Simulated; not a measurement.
A series of calculations on TaPH$_{4}$OClF$_{3}$

**1. Relaxation**

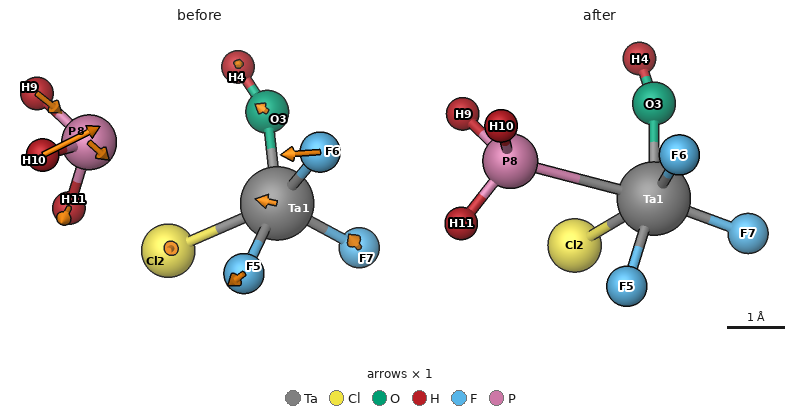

The structure of TaPH$_{4}$OClF$_{3}$ before (left) and after (right) a relaxation, at one scale. The orange arrows give the displacements, at their true length.

Style: ball-and-stick. Shown at a tilt.

The run was meant to prepare an end point of a later path (reaction) calculation, from a guessed geometry; whether the relaxed structure still is that end point isn't judged here.

Method: RKS PBE0-D4/def2-SVP. (no spin polarisation; force threshold 0.03 eV/Å; at most 50 steps)

Question: Describe what moved and what it gained.

Answer: After 18 accepted moves (19 points after the start) the energy has fallen by 13.1 kcal/mol. Largest force component: 1.1 eV/Å at the start, 0.012 eV/Å at the end. The line search rejected the trial step at point 13 of the run, counted from 0. The atom that moves furthest after the best rigid fit is H10 (1.16 Å). Largest moves by element: H 1.16 Å, F 0.77 Å, P 0.55 Å, Cl 0.45 Å, Ta 0.43 Å, O 0.31 Å. Near-neighbour distances that change, for instance: Ta1–P8 3.711 → 2.792 Å, Ta1–Cl2 2.440 → 2.373 Å, Ta1–F7 1.847 → 1.863 Å, Ta1–F6 1.874 → 1.889 Å. New bonds form, among them: Ta1–P8 (3.71 → 2.79 Å). Among the angles between lasting bonds that change: Ta1–O3–H4 149.3° → 163.7°, O3–Ta1–F5 151.1° → 164.2°, F5–Ta1–F7 105.7° → 96.2°. Cost: 70 s on 4 threads of Intel(R) Xeon(R) CPU @ 2.60GHz (Ice Lake), with other jobs on the host, peak memory 0.47 GiB.

Limits of the set-up: the start holds two separate molecules, 2.6 Å apart at their closest, whose relative position is a soft coordinate.

**2. Relaxation**

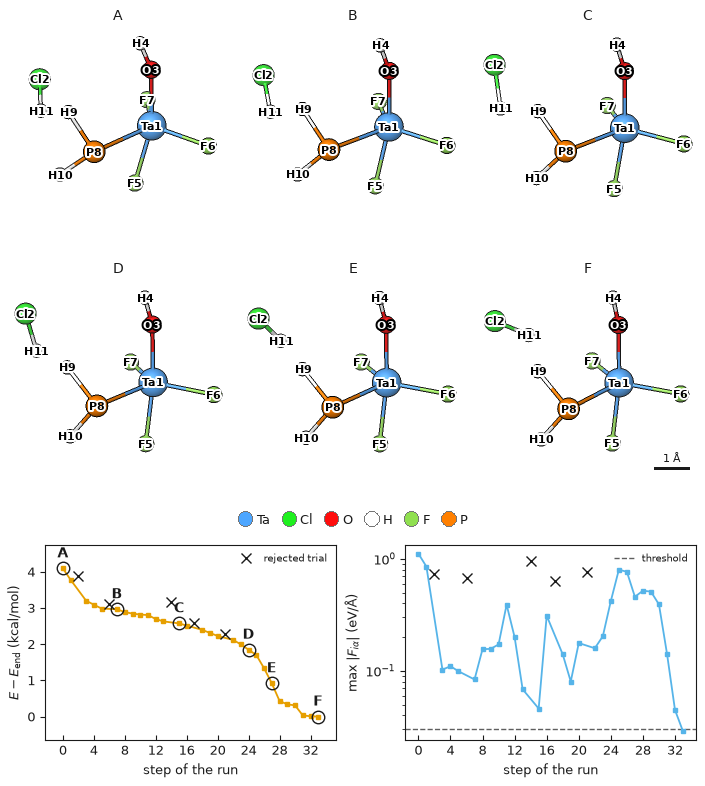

Frames of a relaxation of TaPH$_{4}$OClF$_{3}$, marked on the history of the run. Style: ball-and-stick. Shown face on.

The run was meant to prepare an end point of a later path (reaction) calculation, from a guessed geometry; whether the relaxed structure still is that end point isn't judged here.

All numbers below come from an electronic-structure code, RKS PBE0-D4/def2-SVP.

Input
```yaml
crystal:
  periodic: [false, false, false]
  atoms:
    - { symbol: Ta, position_ang: [-0.429303, 0.416051, 0.208953] }
    - { symbol: Cl, position_ang: [3.045776, -0.694039, 0.626318] }
    - { symbol: O, position_ang: [-0.476102, -0.329056, 1.923169] }
    - { symbol: H, position_ang: [-0.195828, -0.608876, 2.794337] }
    - { symbol: F, position_ang: [0.078923, 1.380125, -1.337105] }
    - { symbol: F, position_ang: [-2.202501, 0.969271, 0.144441] }
    - { symbol: F, position_ang: [0.067916, -1.171004, -0.63998] }
    - { symbol: P, position_ang: [0.849911, 2.31637, 1.273899] }
    - { symbol: H, position_ang: [1.603232, 1.731348, 2.330714] }
    - { symbol: H, position_ang: [1.929992, 2.552562, 0.376922] }
    - { symbol: H, position_ang: [2.775984, 0.599648, 0.820233] }
basis:
  gaussian: { orbitals: def2-SVP }
hamiltonian:
  xc: pbe0
  dispersion: d4
relax:
  f_tol: 0.03
  max_steps: 50
output:
  orbitals: {}
```

Command:
```bash
dft run input.yaml --threads 4 --pin off --max-ram 5120MiB --backend cpu --events-out ev --progress --plain --runs-dir out
```

Question: What happens along the run?

Answer: The largest move after the best rigid fit is that of H11, 1.68 Å. Largest moves by element: H 1.68 Å, F 0.80 Å, Cl 0.63 Å, P 0.34 Å, Ta 0.19 Å, O 0.11 Å. Among the contacts that change: Cl2–H11 1.336 → 1.293 Å, Ta1–F7 1.867 → 1.890 Å, Ta1–P8 2.526 → 2.515 Å, Ta1–F6 1.859 → 1.865 Å. Bond angles that change, for instance: F7–Ta1–P8 134.1° → 119.3°, Ta1–P8–H9 105.8° → 95.9°, F6–Ta1–F7 119.4° → 129.1°. After 28 accepted moves (33 points after the start) the energy has fallen by 4.09 kcal/mol. Largest force component: 1.1 eV/Å at the start, 0.029 eV/Å at the end. The line search rejected the trial steps at points 2, 6, 14, 17, 21 of the run, counted from 0. The run took 2 min on 4 threads of Intel(R) Xeon(R) CPU @ 2.60GHz (Ice Lake), on a shared host, peak memory 0.48 GiB. From step 0 to 7: Cl2 moves most (0.36 Å), energy −1.13 kcal/mol. From step 7 to 15: H11 moves most (0.43 Å), energy −0.39 kcal/mol. From step 15 to 24: H11 moves most (0.60 Å), energy −0.73 kcal/mol. From step 24 to 27: H11 moves most (0.45 Å), energy −0.93 kcal/mol. From step 27 to 33: H11 moves most (0.38 Å), energy −0.92 kcal/mol.

**3. Path**

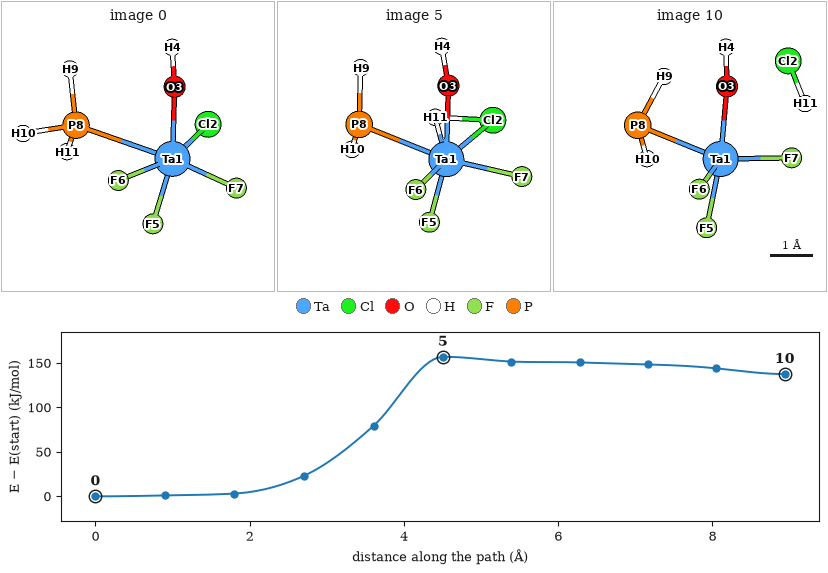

A search for the minimum-energy path of TaPH4OClF3 by the nudged elastic band. Images are numbered from 0 (start) to 10 (end). The picture is a ball-and-stick view, seen at a tilt.

All numbers below come from an electronic-structure code, RKS PBE0-D4/def2-SVP. Run with 9 movable images; climbing image; force threshold 0.05 eV/Å; iteration limit 60; starting path through a guess of the saddle point.

Read off the barrier and say what moves.

Breaking: P8–H11 (1.42 → 2.05 at the top → 4.17 Å), Ta1–Cl2 (2.37 → 2.78 at the top → 4.12 Å). Forming: Cl2–H11 (3.49 → 1.40 at the top → 1.29 Å). Forward barrier 156.9 kJ/mol, backward barrier 19.4 kJ/mol, with image 5 at the top; the reaction energy is +137.6 kJ/mol. The band converged in 28 iterations. The largest component of the band force went from 39 to 0.03 eV/Å. The climbing image converged on the top of the path. Its vibrational analysis gives one imaginary mode (159i cm⁻¹), as a transition state must have.
